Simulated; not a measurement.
**Geometry relaxation of CuO2 (part 1 of 3)**

CuO2 (6 atoms in the cell), computed with DFT PBEsol, scalar-relativistic, plane waves, PAW, spin-polarised.

The structure was built on a prototype by a generator; it need not be a known phase. It belongs to a series of runs on one base structure; here: antiferromagnetic, doubled cell, propagation vector (0, 0, 1/2). Figures and captions count atoms from 1; the log counts them from 0 in places.

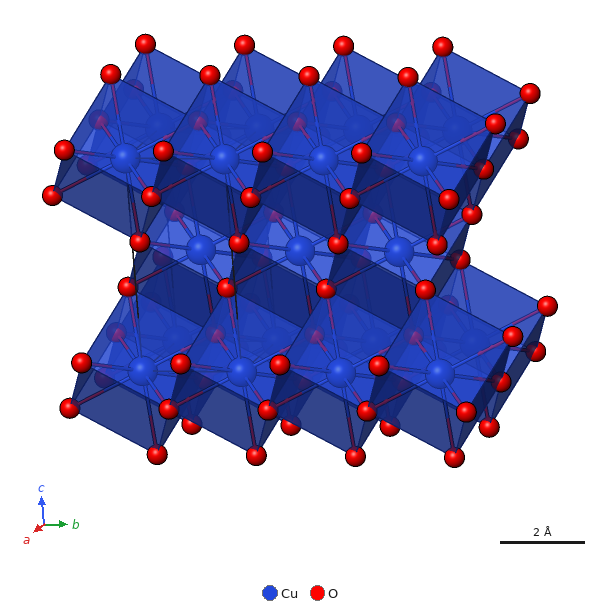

Figure 1. The input geometry (polyhedral view of the reduced cell, repeated 1 × 3 × 1, seen slightly off an axis; polyhedra are completed across the faces of the cell). An atom can appear more than once, as a periodic image.

**Input**
```yaml
crystal:
  lattice:
    - [0.0, 2.3844798727, 2.3844798727]
    - [2.3844798727, 0.0, 2.3844798727]
    - [4.7689597454, 4.7689597454, 0.0]
  atoms:
    - { symbol: Cu, position: [0.0, 1.0, 1.0], spin: 1.0 }
    - { symbol: O, position: [0.25, 0.25, 0.125] }
    - { symbol: O, position: [0.75, 0.75, 0.375] }
    - { symbol: Cu, position: [0.0, 1.0, 0.5], spin: -1.0 }
    - { symbol: O, position: [0.25, 0.25, 0.625] }
    - { symbol: O, position: [0.75, 0.75, 0.875] }
basis:
  ecutwfc: 420
kpoints:
  mp_grid: { grid: [16, 16, 8] }
hamiltonian:
  xc: pbesol
scf:
  occupations: { method: gaussian, width: 0.1 }
  lower_state_search: "off"
output:
  forces: true
  stress: true
  eigenvalues: true
  populations: true
  write_density: true
  write_potential: true
  elf: true
  volumetric_format: npy
magnetization:
  spin_polarized: true
relax:
  adjacent_minimum: "off"
  f_tol: 0.01
  max_steps: 60
  cell: { stress_tol: 0.05 }
```

Machine: 1 thread of Intel Xeon (Sapphire Rapids), 32 GiB of memory available, shared host.

Command:
```bash
dft run input.yaml --threads 1 --pin off --max-ram 2560MiB --backend cpu --events-out ev --progress --plain --runs-dir out
```

**Output**
```
Engine: dft, x86_64-unknown-linux-gnu
Pseudopotentials: kind: paw
Pseudopotential: Cu, paw, valence charge 19, recommended cutoff 420 eV (normal), Cu.paw
Pseudopotential: O, paw, valence charge 6, recommended cutoff 420 eV (normal), O.paw
Functional definition: PBEsol
  exchange = pbesol_x
  correlation = pbesol_c
Crystal: 6 atoms, lattice volume = 54.230 Å³
Basis set: ecut = 420 eV, 1075 PW (Γ), exchange–correlation on 48×48×96 points (8 copies of the dense FFT grid, shifted against one another)
Bands: 39, of which v1, the nominal top of the filled ones, is band 31 counted from 1 (30 counted from 0)
Symmetry: 12 space group operations
Space group: R-3m (ITA 166), of the structure as read, at distance tolerance 3.8e-5 Å
Magnetic group: BNS 166.102 (UNI 1332), of the structure as read, at distance tolerance 3.8e-5 Å
k-points: 213 of 2048
Non-local potential: Cu, projectors of the file, l = 0: 3, l = 1: 2, l = 2: 3, l = 3: 1
Non-local potential: O, projectors of the file, l = 0: 2, l = 1: 2, l = 2: 1
PAW form: soft (Blöchl's): semilocal exchange-correlation on the pseudo side does not see the compensation charge
PAW frozen core: Cu, regenerated for the run's functional, and the local potential with it (the file was generated under x = pbe(κ = 0.804, μ = 0.2195149727645171), c = pbe(β = 0.06672455060314922))
PAW frozen core: O, regenerated for the run's functional, and the local potential with it (the file was generated under x = pbe(κ = 0.804, μ = 0.2195149727645171), c = pbe(β = 0.06672455060314922))
PAW one-centre angular grid: Cu, 590 points (default); XC on 64 Gauss nodes
PAW one-centre angular grid: O, 110 points (default); XC on 64 Gauss nodes
Initial density: superposition of atomic densities (chi_scale 0.1, normalization cell, long waves kept (reshape's long-wave potential 0.00 eV rms))
Starting moments: Σ|m| = 2 μB on 2 of 6 sites
Starting magnetic order: antiferromagnet; a translation exchanges its spin sublattices: spin-degenerate at every k-point
Initial wavefunctions: pseudopotential atomic-orbital guess
Functional: x = pbesol(κ = 0.804, μ = 0.12345679012345678), c = pbesol(β = 0.046)
SCF iter   1: F=—  HF=-15409.222562 eV  |F-HF|=—  |Δ(HF+E_count)|=         —  Δρ=8.17e-2 (↑8.17e-2 ↓8.17e-2)  dr2=3.95e0  dr2_m=2.14e0  M=0.000 μB ∫|m|=0.951 μB  β_m=0.30  ethr=3.10e-3  ⟨swp⟩=4.9  Hψ=27221  notcnv=0  defer=33
preconditioner: auto → Kerker (q_TF=auto, 2.790 Å⁻¹)  [metal: Δε(μ)=0.002 eV  Ē_g=13.025 eV  σ=0.100 eV  W_gap=0.01  n_scr=22 (ndim 8)  ℏωp=34.2 eV  f_vac=0.031  D(μ)=11.37/eV (n_scr^D=220)]
spin=Collinear: Kerker preconditioning applied to the charge; magnetization (m = ρ↑ − ρ↓) channel mixes plain (no charge-response kernel on spin).
SCF iter   2: F=—  HF=-15409.480388 eV  |F-HF|=—  |Δ(HF+E_count)|=   2.58e-1  Δρ=6.58e-2 (↑6.58e-2 ↓6.58e-2)  dr2=5.29e0  dr2_m=9.99e-2  M=0.000 μB ∫|m|=1.826 μB  β_m=0.30  ethr=3.10e-3  ⟨swp⟩=2.0  Hψ=13910  notcnv=0  defer=227
SCF iter   3: F=—  HF=-15409.278820 eV  |F-HF|=—  |Δ(HF+E_count)|=   2.02e-1  Δρ=3.02e-2 (↑3.02e-2 ↓3.02e-2)  dr2=1.99e-1  dr2_m=2.94e-1  M=0.000 μB ∫|m|=1.612 μB  β_m=0.30  ethr=3.10e-3  ⟨swp⟩=2.1  Hψ=13376  notcnv=0  defer=224
SCF iter   4: F=—  HF=-15409.736338 eV  |F-HF|=—  |Δ(HF+E_count)|=   4.58e-1  Δρ=2.76e-2 (↑2.76e-2 ↓2.76e-2)  dr2=1.06e0  dr2_m=6.51e-2  M=0.000 μB ∫|m|=1.870 μB  β_m=1.00  ethr=3.20e-4  ⟨swp⟩=2.0  Hψ=16706  notcnv=0  defer=224
SCF iter   5: F=—  HF=-15409.694530 eV  |F-HF|=—  |Δ(HF+E_count)|=   4.18e-2  Δρ=9.56e-3 (↑9.56e-3 ↓9.56e-3)  dr2=2.28e-2  dr2_m=4.00e-2  M=0.000 μB ∫|m|=2.003 μB  β_m=0.30  ethr=3.20e-4  ⟨swp⟩=2.5  Hψ=13414  notcnv=0  defer=226
SCF iter   6: F=—  HF=-15409.686614 eV  |F-HF|=—  |Δ(HF+E_count)|=   7.92e-3  Δρ=8.67e-3 (↑8.67e-3 ↓8.67e-3)  dr2=3.73e-3  dr2_m=3.50e-2  M=0.000 μB ∫|m|=2.066 μB  β_m=0.30  ethr=3.67e-5  ⟨swp⟩=2.0  Hψ=14087  notcnv=0  defer=226
Mixer restart at iter 6: flushing history
spin-set hold released at iteration 6 (site moments contracting): the magnetisation degrees of freedom join the quasi-Newton model from the next iteration; the mixer history was flushed
SCF iter   7: F=—  HF=-15409.707715 eV  |F-HF|=—  |Δ(HF+E_count)|=   2.11e-2  Δρ=1.03e-2 (↑1.03e-2 ↓1.03e-2)  dr2=2.52e-2  dr2_m=4.11e-2  M=0.000 μB ∫|m|=2.112 μB  β_m=0.65  ethr=6.02e-6  ⟨swp⟩=2.0  Hψ=12165  notcnv=0  defer=226
SCF iter   8: F=—  HF=-15409.742486 eV  |F-HF|=—  |Δ(HF+E_count)|=   3.48e-2  Δρ=7.87e-3 (↑7.87e-3 ↓7.87e-3)  dr2=3.70e-2  dr2_m=1.90e-2  M=0.000 μB ∫|m|=2.261 μB  β_m=0.26  ethr=6.02e-6  ⟨swp⟩=2.0  Hψ=15663  notcnv=0  defer=226
SCF iter   9: F=—  HF=-15409.752858 eV  |F-HF|=—  |Δ(HF+E_count)|=   1.04e-2  Δρ=6.14e-3 (↑6.14e-3 ↓6.14e-3)  dr2=6.95e-3  dr2_m=1.68e-2  M=0.000 μB ∫|m|=2.359 μB  β_m=0.66  ethr=6.02e-6  ⟨swp⟩=2.0  Hψ=14689  notcnv=0  defer=226
SCF iter  10: F=—  HF=-15409.768663 eV  |F-HF|=—  |Δ(HF+E_count)|=   1.58e-2  Δρ=6.24e-3 (↑6.24e-3 ↓6.24e-3)  dr2=4.27e-2  dr2_m=4.90e-3  M=0.000 μB ∫|m|=2.580 μB  β_m=0.83  ethr=6.02e-6  ⟨swp⟩=2.0  Hψ=14666  notcnv=0  defer=226
SCF iter  11: F=—  HF=-15409.769425 eV  |F-HF|=—  |Δ(HF+E_count)|=   7.62e-4  Δρ=4.83e-3 (↑4.83e-3 ↓4.83e-3)  dr2=2.90e-2  dr2_m=2.40e-3  M=0.000 μB ∫|m|=2.631 μB  β_m=0.91  ethr=6.02e-6  ⟨swp⟩=2.4  Hψ=13592  notcnv=0  defer=226
SCF iter  12: F=—  HF=-15409.768026 eV  |F-HF|=—  |Δ(HF+E_count)|=   1.40e-3  Δρ=1.31e-3 (↑1.31e-3 ↓1.31e-3)  dr2=2.02e-3  dr2_m=1.69e-4  M=0.000 μB ∫|m|=2.674 μB  β_m=0.75  ethr=6.02e-6  ⟨swp⟩=2.2  Hψ=12152  notcnv=0  defer=226
SCF iter  13: F=—  HF=-15409.767876 eV  |F-HF|=—  |Δ(HF+E_count)|=   1.49e-4  Δρ=1.64e-4 (↑1.64e-4 ↓1.64e-4)  dr2=3.58e-6  dr2_m=1.16e-5  M=0.000 μB ∫|m|=2.696 μB  β_m=0.88  ethr=3.26e-6  ⟨swp⟩=2.0  Hψ=11989  notcnv=0  defer=226
SCF iter  14: F=—  HF=-15409.768148 eV  |F-HF|=—  |Δ(HF+E_count)|=   2.71e-4  Δρ=6.50e-5 (↑6.50e-5 ↓6.50e-5)  dr2=1.72e-6  dr2_m=1.34e-6  M=0.000 μB ∫|m|=2.698 μB  β_m=0.94  ethr=5.77e-9  ⟨swp⟩=2.0  Hψ=13204  notcnv=0  defer=226
SCF iter  15: F=—  HF=-15409.768149 eV  |F-HF|=—  |Δ(HF+E_count)|=   1.37e-6  Δρ=3.46e-5 (↑3.46e-5 ↓3.46e-5)  dr2=3.59e-8  dr2_m=5.80e-7  M=0.000 μB ∫|m|=2.698 μB  β_m=0.97  ethr=1.61e-10  ⟨swp⟩=10.4  Hψ=55063  notcnv=0
SCF iter  16: F=—  HF=-15409.768149 eV  |F-HF|=—  |Δ(HF+E_count)|=   3.73e-7  Δρ=1.62e-5 (↑1.62e-5 ↓1.62e-5)  dr2=1.54e-7  dr2_m=6.73e-8  M=0.000 μB ∫|m|=2.698 μB  β_m=0.98  ethr=5.79e-11  ⟨swp⟩=8.0  Hψ=51009  notcnv=0
iter 17 did not close the SCF: its close was put off for a magnetic moment that had not settled (scf_convergence_deferred on its scf_iter line)
SCF iter  17: F=-15409.768149 eV  HF=-15409.768149 eV  |F-HF|=4.30e-8  |Δ(HF+E_count)|=   2.77e-8  Δρ=7.15e-6 (↑7.15e-6 ↓7.15e-6)  dr2=4.47e-8  dr2_m=8.19e-9  M=0.000 μB ∫|m|=2.697 μB  β_m=0.91  ethr=5.79e-11  ⟨swp⟩=5.0  Hψ=47964  notcnv=0
SCF iter  18: F=-15409.768149 eV  HF=-15409.768149 eV  |F-HF|=2.81e-8  |Δ(HF+E_count)|=   2.56e-9  Δρ=4.89e-6 (↑4.89e-6 ↓4.89e-6)  dr2=2.92e-8  dr2_m=2.20e-9  M=0.000 μB ∫|m|=2.697 μB  ethr=5.79e-11  ⟨swp⟩=4.9  Hψ=44728  notcnv=0
SCF 1 converged in 18 iterations: F = -15409.768149 eV  dr2 = 2.92e-8
  greatest PAW one-centre occupation: 1.000 electrons in one spin orbital (limit 2), on the Cu atom at site 3 (counted from 0), in its partial waves of l = 0
relax step   1: F+E_penalty+E_count = -15409.76814937 eV  Δ(F+E_penalty+E_count) = +0.000e0 eV  max|allowed force component| = 7.694e-2 eV/Å  Δτ_max = 0.0000 Å  P = -0.373 GPa  Ω = 54.230 Å³  (18 SCF iters, dr2 threshold 1.00e-7 eV, accepted)
Crystal: 6 atoms, lattice volume = 54.179 Å³
Initial density: handed on by an earlier stage of this run
Starting moments: Σ|m| = 2 μB on 2 of 6 sites; this step starts from the density that it was given
Initial wavefunctions: those handed on with the density
iter 1 solved again at ethr=2.21e-6 eV; its pass at ethr=3.10e-3 eV (dr2=1.37e-3 eV) is discarded
SCF iter   1: F=—  HF=-15409.773269 eV  |F-HF|=—  |Δ(HF+E_count)|=         —  Δρ=1.09e-3 (↑1.09e-3 ↓1.09e-3)  dr2=1.35e-3  dr2_m=3.70e-5  M=0.000 μB ∫|m|=2.700 μB  β_m=0.30  ethr=2.21e-6  ⟨swp⟩=2.0  Hψ=34566  notcnv=0
preconditioner: auto → Kerker (q_TF=auto, 2.790 Å⁻¹)  [metal: Δε(μ)=0.001 eV  Ē_g=12.853 eV  σ=0.100 eV  W_gap=0.01  n_scr=22 (ndim 8)  ℏωp=34.2 eV  f_vac=0.057  D(μ)=10.47/eV (n_scr^D=202)]
spin=Collinear: Kerker preconditioning applied to the charge; magnetization (m = ρ↑ − ρ↓) channel mixes plain (no charge-response kernel on spin).
SCF iter   2: F=—  HF=-15409.773244 eV  |F-HF|=—  |Δ(HF+E_count)|=   2.51e-5  Δρ=1.10e-3 (↑1.10e-3 ↓1.10e-3)  dr2=1.34e-3  dr2_m=1.26e-4  M=0.000 μB ∫|m|=2.698 μB  β_m=0.24  ethr=2.17e-6  ⟨swp⟩=2.1  Hψ=10689  notcnv=0
SCF iter   3: F=—  HF=-15409.773120 eV  |F-HF|=—  |Δ(HF+E_count)|=   1.24e-4  Δρ=3.73e-4 (↑3.73e-4 ↓3.73e-4)  dr2=7.52e-5  dr2_m=8.77e-6  M=0.000 μB ∫|m|=2.700 μB  β_m=0.28  ethr=2.17e-6  ⟨swp⟩=1.9  Hψ=11444  notcnv=0
SCF iter   4: F=—  HF=-15409.773105 eV  |F-HF|=—  |Δ(HF+E_count)|=   1.49e-5  Δρ=1.52e-4 (↑1.52e-4 ↓1.52e-4)  dr2=8.62e-6  dr2_m=3.77e-6  M=0.000 μB ∫|m|=2.700 μB  β_m=0.49  ethr=1.21e-7  ⟨swp⟩=1.0  Hψ=8310  notcnv=0
SCF iter   5: F=—  HF=-15409.773108 eV  |F-HF|=—  |Δ(HF+E_count)|=   3.12e-6  Δρ=7.60e-5 (↑7.60e-5 ↓7.60e-5)  dr2=4.08e-6  dr2_m=1.41e-6  M=0.000 μB ∫|m|=2.701 μB  β_m=0.73  ethr=1.39e-8  ⟨swp⟩=2.0  Hψ=12536  notcnv=0
iter 6 did not close the SCF: its close was put off for a magnetic moment that had not settled (scf_convergence_deferred on its scf_iter line)
SCF iter   6: F=-15409.773108 eV  HF=-15409.773108 eV  |F-HF|=1.30e-8  |Δ(HF+E_count)|=   7.64e-8  Δρ=2.86e-5 (↑2.86e-5 ↓2.86e-5)  dr2=1.14e-7  dr2_m=3.72e-7  M=0.000 μB ∫|m|=2.701 μB  β_m=0.86  ethr=9.68e-10  ⟨swp⟩=5.3  Hψ=50708  notcnv=0
SCF iter   7: F=—  HF=-15409.773108 eV  |F-HF|=—  |Δ(HF+E_count)|=   4.02e-7  Δρ=5.04e-5 (↑5.04e-5 ↓5.04e-5)  dr2=2.96e-6  dr2_m=3.68e-7  M=0.000 μB ∫|m|=2.702 μB  β_m=0.93  ethr=1.84e-10  ⟨swp⟩=2.0  Hψ=13965  notcnv=0  recentre
SCF iter   8: F=-15409.773108 eV  HF=-15409.773108 eV  |F-HF|=2.05e-8  |Δ(HF+E_count)|=   2.12e-7  Δρ=4.14e-6 (↑4.14e-6 ↓4.14e-6)  dr2=1.92e-8  dr2_m=3.13e-9  M=0.000 μB ∫|m|=2.702 μB  ethr=1.84e-10  ⟨swp⟩=5.0  Hψ=49030  notcnv=0
SCF 2 converged in 8 iterations: F = -15409.773108 eV  dr2 = 1.92e-8
relax step   2: F+E_penalty+E_count = -15409.77310806 eV  Δ(F+E_penalty+E_count) = -4.959e-3 eV  max|allowed force component| = 8.127e-2 eV/Å  Δτ_max = 0.0004 Å  P = -0.206 GPa  Ω = 54.179 Å³  energy of the carried Pulay correction = +3.280e-4 eV  (8 SCF iters, dr2 threshold 6.00e-7 eV, accepted)
[... from here on the SCF iterations and repeated set-up lines of each step are left out, up to the last step ...]
SCF 3 converged in 8 iterations: F = -15409.778202 eV  dr2 = 3.75e-9
relax step   3: F+E_penalty+E_count = -15409.77820181 eV  Δ(F+E_penalty+E_count) = -5.094e-3 eV  max|allowed force component| = 8.483e-2 eV/Å  Δτ_max = 0.0004 Å  P = -0.131 GPa  Ω = 54.154 Å³  energy of the carried Pulay correction = +4.897e-4 eV  (8 SCF iters, dr2 threshold 6.00e-7 eV, accepted)
SCF 4 converged in 10 iterations: F = -15409.858835 eV  dr2 = 5.34e-8
relax step   4: F+E_penalty+E_count = -15409.85883451 eV  Δ(F+E_penalty+E_count) = -8.063e-2 eV  max|allowed force component| = 5.509e-2 eV/Å  Δτ_max = 0.0139 Å  P = +2.110 GPa  Ω = 53.679 Å³  energy of the carried Pulay correction = +3.551e-3 eV  (10 SCF iters, dr2 threshold 6.00e-7 eV, accepted)
SCF 5 converged in 12 iterations: F = -15409.735539 eV  dr2 = 7.49e-10
relax step   5: F+E_penalty+E_count = -15409.73553924 eV  Δ(F+E_penalty+E_count) = +1.233e-1 eV  max|allowed force component| = 4.146e-1 eV/Å  Δτ_max = 0.0243 Å  P = +0.050 GPa  Ω = 55.558 Å³  energy of the carried Pulay correction = -8.409e-3 eV  (12 SCF iters, dr2 threshold 6.00e-7 eV, rejected (line search))
SCF 6 converged in 16 iterations: F = -15409.838834 eV  dr2 = 1.62e-13
relax step   6: F+E_penalty+E_count = -15409.83883403 eV  Δ(F+E_penalty+E_count) = +2.000e-2 eV  max|allowed force component| = 4.693e-2 eV/Å  Δτ_max = 0.0057 Å  P = -4.954 GPa  Ω = 55.725 Å³  energy of the carried Pulay correction = -9.451e-3 eV  (16 SCF iters, rejected (line search))
SCF 7 converged in 14 iterations: F = -15409.870866 eV  dr2 = 6.69e-13
relax step   7: F+E_penalty+E_count = -15409.87086645 eV  Δ(F+E_penalty+E_count) = -1.203e-2 eV  max|allowed force component| = 8.602e-3 eV/Å  Δτ_max = 0.0039 Å  P = +0.931 GPa  Ω = 54.109 Å³  energy of the carried Pulay correction = +7.761e-4 eV  (14 SCF iters, accepted)
SCF 8 converged in 8 iterations: F = -15409.871431 eV  dr2 = 2.12e-7
relax step   8: F+E_penalty+E_count = -15409.87143112 eV  Δ(F+E_penalty+E_count) = -5.647e-4 eV  max|allowed force component| = 2.175e-2 eV/Å  Δτ_max = 0.0003 Å  P = +0.177 GPa  Ω = 54.405 Å³  energy of the carried Pulay correction = -1.118e-3 eV  (8 SCF iters, dr2 threshold 6.00e-7 eV, accepted)
SCF 9 converged in 8 iterations: F = -15409.871433 eV  dr2 = 5.88e-8
relax step   9: F+E_penalty+E_count = -15409.87143333 eV  Δ(F+E_penalty+E_count) = -2.213e-6 eV  max|allowed force component| = 8.388e-3 eV/Å  Δτ_max = 0.0018 Å  P = -0.038 GPa  Ω = 54.438 Å³  energy of the carried Pulay correction = -1.329e-3 eV  (8 SCF iters, dr2 threshold 3.20e-7 eV, accepted)
SCF 10 converged in 8 iterations: F = -15409.871654 eV  dr2 = 4.31e-11
relax step  10: F+E_penalty+E_count = -15409.87165375 eV  Δ(F+E_penalty+E_count) = -2.204e-4 eV  max|allowed force component| = 4.521e-4 eV/Å  Δτ_max = 0.0027 Å  P = +0.003 GPa  Ω = 54.418 Å³  energy of the carried Pulay correction = -1.202e-3 eV  (8 SCF iters, dr2 threshold 1.20e-8 eV, accepted)
SCF 11 converged in 14 iterations: F = -15409.891509 eV  dr2 = 2.35e-11
relax step  11: F+E_penalty+E_count = -15409.89150896 eV  Δ(F+E_penalty+E_count) = -1.986e-2 eV  max|allowed force component| = 1.727e-4 eV/Å  Δτ_max = 0.0000 Å  P = +0.487 GPa  Ω = 54.418 Å³  stress off target by 9.65e-1 GPa  SCF on the basis re-selected at this cell (its energy is not comparable with the rows above)  (14 SCF iters)
SCF 12 converged in 8 iterations: F = -15409.892131 eV  dr2 = 1.69e-8
```

Timing: the PBEsol cell relaxation behind this (6 atoms in its input) took 9.3 min of wall time on one thread of Intel Xeon Platinum 8488C (Sapphire Rapids). The machine was shared, and the program was a development build.
